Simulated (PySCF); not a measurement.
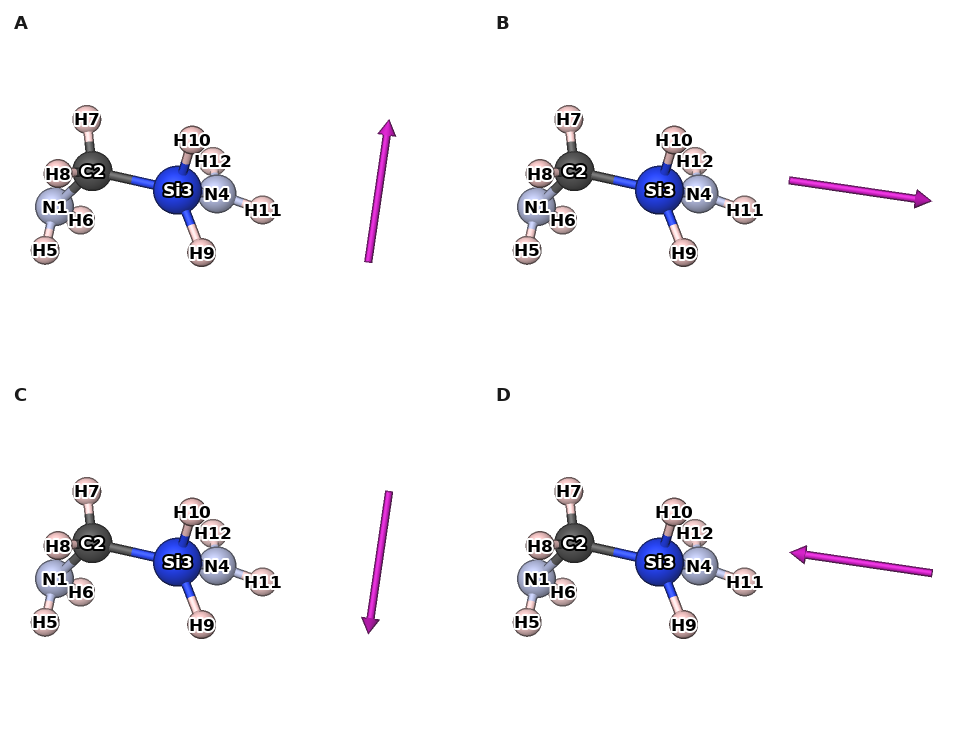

The same molecule four times, each with an arrow. Geometry: a frame of a GFN2-xTB molecular-dynamics simulation, not a minimum. Properties computed with PBE0/def2-SVPD, gas phase (PySCF 2.14.0).

### Which arrow points along the dipole moment, from the negative to the positive end?

B. The dipole moment is 1.29 D; it points from the side of N1, H5 to the side of H11 (the outermost atoms at the two ends).

Cost: the TDDFT PBE0/def2-SVPD run behind this (12 atoms in its input) took 23 s (wall time) on one thread of Intel Xeon at 2.5 GHz, with a peak memory of 0.62 GiB. The host was shared with other jobs.
